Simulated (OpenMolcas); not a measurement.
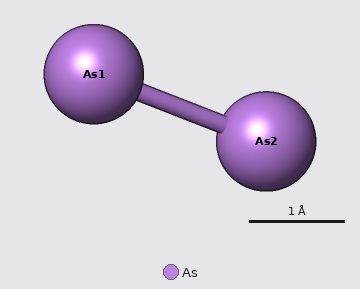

Fig. 1: The structure as given in the input (ball-and-stick view, seen at an oblique angle; atoms are numbered from 1 in the order of the input). Bond lengths as drawn: As–As 2.09 Å.

Single-point calculation, with input and output: As$_{2}$

System: As$_{2}$, multiplicity 3.
Method: NEVPT2/ANO-RCC-VTZP, DKH2 (OpenMolcas 26.06).

The geometry is that of the parent species in another charge or spin state. The geometry comes from this level: PBE0-D4/def2-TZVP.

The program's output
```
--- Start Module: gateway ---

                                              &GATEWAY

                       available to each process: 1.9 GB of memory, 1 thread

++    Symmetry information:
      ---------------------

                    Character Table for C1

                             E
                    a        1  x, y, xy, Rz, z, xz, Ry, yz, Rx, I
--

++    Basis set information:
      ----------------------

      Basis set label: AS.ANO-RCC...6S5P3D1F.

      Electronic valence basis set:
      ------------------
      Associated Effective Charge  33.000000 au
      Associated Actual Charge     33.000000 au
      Nuclear Model: Point charge

      Shell  nPrim  nBasis  Cartesian Spherical Contaminant
         s      20       6        X
         p      17       5        X
         d      11       3                 X
         f       4       1                 X
--

++    Molecular structure info:
      -------------------------

                    ************************************************
                    **** Cartesian Coordinates / bohr, angstrom ****
                    ************************************************

     Center  Label                x              y              z                     x              y              z
        1      AS1              0.000000       0.000000       0.004687              0.000000       0.000000       0.002480
        2      AS2              0.000000       0.000000       3.952343              0.000000       0.000000       2.091490
--

            Nuclear Potential Energy            275.85984858 au

--- Stop Module: gateway /rc=_RC_ALL_IS_WELL_ ---
--- Module gateway spent 2 seconds ---

--- Start Module: seward ---

                                              &SEWARD

                       available to each process: 1.9 GB of memory, 1 thread

               SEWARD will generate:
                  Multipole Moment integrals up to order  2
                  Kinetic Energy integrals
                  Nuclear Attraction integrals (point charge)
                  One-Electron Hamiltonian integrals
                  Velocity integrals
                  Relativistic Douglas-Kroll-Hess integrals:
                    - Parametrization         : EXP
                    - DKH order of Hamiltonian: 2
                    - DKH order of Properties : 0
                         - multipole moment operators
                         - electric potential operators
                         - contact operators
                  Orbital angular momentum around (  0.0000   0.0000   1.9785 )
                  Velocity quadrupole around (  0.0000   0.0000   1.9785 )
                  Atomic mean-field integrals
                  RI decomposed two-electron repulsion integrals stored Cholesky style
                   - acCD auxiliary basis
                   - CD Threshold:   1.00E-04

                   Integrals are discarded if absolute value <: 1.00E-14
                   Integral cutoff threshold is set to       <: 1.00E-16

            Nuclear Potential Energy            275.85984858 au

      Basis set specifications :
      Symmetry species         a
      Basis functions           86

--- Stop Module: seward /rc=_RC_ALL_IS_WELL_ ---
--- Module seward spent 3 seconds ---

--- Start Module: rasscf ---

                                              &RASSCF

                       available to each process: 1.9 GB of memory, 1 thread

      Header of the ONEINT file:
      --------------------------

      OrdInt status: non-squared

      Cartesian coordinates in angstrom:
      -----------------------------------------------------
      No.  Label        X            Y            Z
      -----------------------------------------------------
       1   AS1        0.00000000   0.00000000   0.00248000
       2   AS2        0.00000000   0.00000000   2.09149000
      -----------------------------------------------------
      Nuclear repulsion energy =  275.85984858

++    Wave function specifications:
      -----------------------------

      Number of closed shell electrons          56
      Number of electrons in active shells      10
      Max number of holes in RAS1 space          0
      Max nr of electrons in RAS3 space          0
      Number of inactive orbitals               28
      Number of active orbitals                  8
      Number of secondary orbitals              50
      Spin quantum number                      1.0
      State symmetry                             1
--

++    Orbital specifications:
      -----------------------

      Symmetry species                           1
                                                 a
      Frozen orbitals                            0
      Inactive orbitals                         28
      Active orbitals                            8
      RAS1 orbitals                              0
      RAS2 orbitals                              8
      RAS3 orbitals                              0
      Secondary orbitals                        50
      Deleted orbitals                           0
      Number of basis functions                 86
--

++    CI expansion specifications:
      ----------------------------

      Number of CSFs                          1512
      Number of determinants                  1960
      Number of root(s) required                 1
      Root chosen for geometry opt.              1
      CI root used                               1

      highest root included in the CI            1
      max. size of the explicit Hamiltonian    200
--

++    Optimization specifications:
      ----------------------------

      RASSCF algorithm: LK RI/DF
      Maximum number of macro iterations       200
      Maximum number of SX iterations          100
      Threshold for RASSCF energy            1.000E-08
      Threshold for max MO rotation          1.000E-01
      Threshold for max BLB element          1.000E-04
      Level shift parameter                  5.000E-01
      Make Quasi-Newton update
--

      The MO-coefficients are taken from the file:
      step2.RasOrb
      Title: RASSCF average (pseudo-natural) orbitals

      Total molecular charge    0.00

      ************************************************************************************************************************
      *                                            Wave function control section                                             *
      ************************************************************************************************************************

                                         RASSCF iterations: Energy and convergence statistics
                                         ----------------------------------------------------

          iter iter root      energy       change     param      element    value   shift minimum  type update hh:mm:ss
 Nr of preliminary CI iterations:   4
      Total energies have been shifted. Add                -4000.00 au
        1   1    8    1  -517.90005343    0.00E+00   6.15E-02   34  60 1  3.78E-02*  0.34   0.00    SX    NO    0:00:00
        2   3    7    1  -517.91112596   -1.11E-02*  2.84E-02   34  60 1  1.06E-02*  0.32   0.00    SX    NO    0:00:00
        3   1    6    1  -517.91273899   -1.61E-03*  1.27E-02   31  51 1  4.22E-03*  0.32   0.00    SX    NO    0:00:00
        4   3    6    1  -517.91303478   -2.96E-04*  5.79E-03   31  51 1  2.36E-03*  0.31   0.00    SX    NO    0:00:00
        5   3    6    1  -517.91309740   -6.26E-05*  4.80E-03   31  40 1 -1.31E-03*  0.31   1.84    LS   YES    0:00:00
        6   3    6    1  -517.91311477   -1.74E-05*  7.82E-04   31  40 1 -6.87E-04*  0.31   1.05    QN   YES    0:00:00
        7   1    5    1  -517.91311610   -1.33E-06*  5.08E-04   31  40 1 -3.84E-04*  0.31   1.65    LS   YES    0:00:00
        8   4    5    1  -517.91311639   -2.88E-07*  3.74E-04   26  79 1  2.00E-04*  0.31   1.07    QN   YES    0:00:00
        9   3    5    1  -517.91311660   -2.17E-07*  2.14E-04   31  40 1 -3.80E-05   0.31   1.15    QN   YES    0:00:00
       10   1    4    1  -517.91311663   -2.26E-08*  6.96E-05   30  50 1 -1.28E-05   0.31   1.11    QN   YES    0:00:00
       11   3    4    1  -517.91311663   -2.42E-09   1.03E-04   31  43 1 -6.86E-06   0.31   1.12    QN   YES    0:00:00
      Convergence after 11 iterations
       12   1    4    1  -517.91311663   -3.67E-10   1.03E-04   35  61 1 -4.71E-06   0.31   1.12    QN   YES    0:00:00

      ************************************************************************************************************************
                                                      Wave function printout:
                       occupation of active orbitals, and spin coupling of open shells (u,d: Spin up or down)
      ************************************************************************************************************************

      Note: transformation to natural orbitals
      has been made, which may change the order of the CSFs.

      printout of CI-coefficients larger than  0.05 for root  1
      energy=   -4517.913117
      conf/sym  11111111     Coeff  Weight
             1  2222uu00  -0.67723 0.45864
             9  222u20u0   0.67723 0.45864
            12  222u02u0  -0.16026 0.02568
            40  22u2200u  -0.05826 0.00339
           105  2220uu20   0.16026 0.02568
           275  22uuudud   0.05375 0.00289

      Natural orbitals and occupation numbers for root  1
      sym 1:   1.995537   1.991253   1.970659   1.442551   1.442546   0.561199   0.561195   0.035059

      ************************************************************************************************************************
      *                                                    Final results                                                     *
      ************************************************************************************************************************

++    Final optimization conditions:
      ------------------------------

      Average CI energy                           -4517.91311663
      RASSCF energy for state  1                  -4517.91311663
      Super-CI energy                                -0.00000000
      RASSCF energy change                            0.00000000
      Max change in MO coefficients               1.023E-04
      Max non-diagonal density matrix element     1.029E-04
      Maximum BLB matrix element                 -4.709E-06
      (orbital pair  35,  61 in symmetry   1)
      Norm of electronic gradient            1.537E-05
--

      Final state energy(ies):
      ------------------------

::    RASSCF root number  1 Total energy:  -4517.91311663
      Von Neumann Entropy (Root   1) =  1.84169

      Mulliken population analysis for root number:  1
      -----------------------------------------------

++    Molecular charges:
      ------------------

      Mulliken charges per centre
      ---------------------------

                AS1     AS2
      Total   33.0000 33.0000

      N-E     -0.0000  0.0000

      Total electronic charge=   66.000000

      Total            charge=   -0.000000
--

      Expectation values of various properties for root number:  1
      -----------------------------------------------------------

++    Molecular properties:
      ---------------------

      Charge (e):
                      =   -0.0000
      Dipole Moment (debye):
      Origin of the operator (angstrom)=    0.0000    0.0000    1.0470
                   X= -1.4990E-11               Y= -1.6116E-11               Z= -1.0693E-10           Total=  1.0917E-10
      Quadrupole Moment (debye*angstrom):
      Origin of the operator (angstrom)=    0.0000    0.0000    1.0470
                  XX= -3.5299E+01              XY= -9.9036E-09              XZ=  4.1678E-12              YY= -3.5299E+01
                  YZ=  2.7519E-11              ZZ= -3.7754E+01
      In traceless form (debye*angstrom)
                  XX=  1.2272E+00              XY= -1.4855E-08              XZ=  6.2517E-12              YY=  1.2272E+00
                  YZ=  4.1279E-11              ZZ= -2.4544E+00
--

      Mulliken spin population analysis for root number:  1
      ---------------------------------------------------

++    Molecular charges:
      ------------------

      Mulliken spin population per centre
      ---------------------------

                AS1     AS2
      Total    1.0000  1.0000

      Total electronic spin=    2.000000
--

      LoProp population analysis for root number:  1
      -----------------------------------------------

++    LoProp analysis:
      ----------------

++    Static properties:
      ------------------

      LoProp Charges per center

                   AS1      AS2
      Nuclear     33.0000  33.0000
      Electronic -33.0000 -33.0000

      Total        0.0000  -0.0000
--

      Natural Bond Order analysis for root number:  1

++    Natural Bond Order analysis
      ---------------------------
      Based on LoProp computed density
      -------------------------------------------------------------------------------------
      Atom A       Atom B       Bond Order
        AS1          AS2            0.765
      -------------------------------------------------------------------------------------
      NBO located      1.531 electrons involved in    1 bonds.
      NBO located      0.994 non-bonded electrons on atom AS1
      NBO located      1.003 non-bonded electrons on atom AS1
      NBO located      0.998 non-bonded electrons on atom AS1
      NBO located      1.000 non-bonded electrons on atom AS1
      NBO located      1.000 non-bonded electrons on atom AS1
      NBO located      1.000 non-bonded electrons on atom AS1
      NBO located      1.000 non-bonded electrons on atom AS1
      NBO located      1.000 non-bonded electrons on atom AS1
      NBO located      1.000 non-bonded electrons on atom AS1
      NBO located      1.000 non-bonded electrons on atom AS1
      NBO located      1.000 non-bonded electrons on atom AS1
      NBO located      1.000 non-bonded electrons on atom AS1
      NBO located      1.000 non-bonded electrons on atom AS1
      NBO located      1.000 non-bonded electrons on atom AS1
      NBO located      0.994 non-bonded electrons on atom AS2
      NBO located      1.003 non-bonded electrons on atom AS2
      NBO located      0.998 non-bonded electrons on atom AS2
      NBO located      1.000 non-bonded electrons on atom AS2
      NBO located      1.000 non-bonded electrons on atom AS2
      NBO located      1.000 non-bonded electrons on atom AS2
      NBO located      1.000 non-bonded electrons on atom AS2
      NBO located      1.000 non-bonded electrons on atom AS2
      NBO located      1.000 non-bonded electrons on atom AS2
      NBO located      1.000 non-bonded electrons on atom AS2
      NBO located      1.000 non-bonded electrons on atom AS2
      NBO located      1.000 non-bonded electrons on atom AS2
      NBO located      1.000 non-bonded electrons on atom AS2
      NBO located      1.000 non-bonded electrons on atom AS2
      The remaining    3.772 electrons are to be considered as diffuse
--

--

      Average orbitals are written to the RASORB file
      Natural orbitals for root   1 are written to the RASORB.1 file
      Spin density orbitals for root   1 are written to the SPDORB.1 file

--- Stop Module: rasscf /rc=_RC_ALL_IS_WELL_ ---
--- Module rasscf spent 4 seconds ---

--- Start Module: caspt2 ---

                                              &CASPT2

                       available to each process: 1.9 GB of memory, 1 thread

++    Wave function specifications:
      -----------------------------

      Number of closed shell electrons           0
      Number of electrons in active shells      10
      Max number of holes in RAS1 space          0
      Max number of electrons in RAS3 space      0
      Number of inactive orbitals                0
      Number of active orbitals                  8
      Number of secondary orbitals              50
      Spin quantum number                      1.0
      State symmetry                             1
      Number of CSFs                          1512
      Number of CASSCF root(s) available         1
      NEVPT2 state passed to geometry opt.       1
      A file JOBMIX will be created
      This is a CASSCF or RASSCF reference function
--

++    Orbital specifications:
      -----------------------

      Symmetry species                           1
                                                 a
      Frozen orbitals                           28
      Inactive orbitals                          0
      Active orbitals                            8
      Secondary orbitals                        50
      Deleted orbitals                           0
      Number of basis functions                 86
--

++    NEVPT2 specifications:
      ----------------------

      Type of calculation                        SS-NEVPT2
      Internal contraction for energies          partially and strongly contracted
                                                 (PC-NEVPT2 and SC-NEVPT2)
      Denominator threshold for SC-NEVPT2        1.00E-09
      Fock operator                              state-specific
      0th-order Hamiltonian                      DYALL
      IPEA shift                                 0.00
      Real shift                                 0.00
      Imaginary shift                            0.00
      The input orbitals will be transformed to quasi-canonical
--

--------------------------------------------------------------------------------
 Estimated memory requirements:
  POLY3 :                   422270
  RHS:                      355256
  SIGMA :                   433600
  PRPCTL:                        0
 Available workspace:    232472826

++ NEVPT2 computation for group   1

********************************************************************************
 Multi-State initialization phase begins for group   1
--------------------------------------------------------------------------------
********************************************************************************
 Compute H0 matrices for state    1
--------------------------------------------------------------------------------
--------------------------------------------------------------------------------
 H0 matrices have been computed.

********************************************************************************
  NEVPT2 EQUATION SOLUTION
--------------------------------------------------------------------------------

  Total nr of NEVPT2 parameters:
   Before reduction:      105800
   After  reduction:      105400

 Variance of |WF0>:       0.3845244842
-----------------------------------------------------------------------------------------------------------------------------

  FINAL PC-NEVPT2 RESULT:

      Reference energy:       -4517.9131166293
      E2 (Non-variational):      -0.1610141943
      E2 (Variational):          -0.1610141943
      Total energy:           -4518.0741308236
      Residual norm:              0.0000000000
      Reference weight:           0.92285

      Contributions to the PC-NEVPT2 correlation energy
      Active & Virtual Only:         -0.1610141943
      One Inactive Excited:           0.0000000000
      Two Inactive Excited:           0.0000000000

  FINAL SC-NEVPT2 RESULT:

      Reference energy:       -4517.9131166293
      E2 (Non-variational):      -0.1579821727
      E2 (Variational):          -0.1579821727
      Total energy:           -4518.0710988020
      Residual norm:              0.0000000000
      Reference weight:           0.92808

      Contributions to the SC-NEVPT2 correlation energy
      Active & Virtual only:         -0.1579821727
      One Inactive Excited:           0.0000000000
      Two Inactive Excited:           0.0000000000

   (Skip denominator check etc. with SC-NEVPT2 wavefunction)

   (Skipping property calculation,
    use PROP keyword to activate)
--

  Total SC-NEVPT2 energies:
::    SC-NEVPT2 Root  1     Total energy:  -4518.07109880

  A NEW JOBIPH FILE NAMED 'JOBMIX' IS PREPARED.
********************************************************************************
--- Stop Module: caspt2 /rc=_RC_ALL_IS_WELL_ ---
--- Module caspt2 spent 1 second ---

.##################.
.# Happy landing! #.
.##################.

    Timing: Wall=11.81 User=10.87 System=0.83
```

This output came from the following input.

Input
```
&GATEWAY
Coord
2
angstrom
As       0.000000       0.000000       0.002480
As       0.000000       0.000000       2.091490
Basis=ANO-RCC-VTZP
Group=NoSym
RICD
&SEWARD
&RASSCF
FileOrb=$CurrDir/step2.RasOrb
Spin=3
Nactel=10 0 0
Inactive=28
Ras2=8
OrbListing=Nothing
&CASPT2
SC-NEVPT2
```

Launch command:
```bash
export MOLCAS_MEM=1860
pymolcas step10.inp > step10.log
```

Summary

| quantity | value |
| --- | --- |
| outcome | converged |
| total energy | −4518.071099 hartree |
| basis functions | 86 |
| hardware | 1 thread of Arm Neoverse V2, 24 GiB of memory available, shared host |
| wall time | 12 s |
| peak memory | 0.27 GiB |
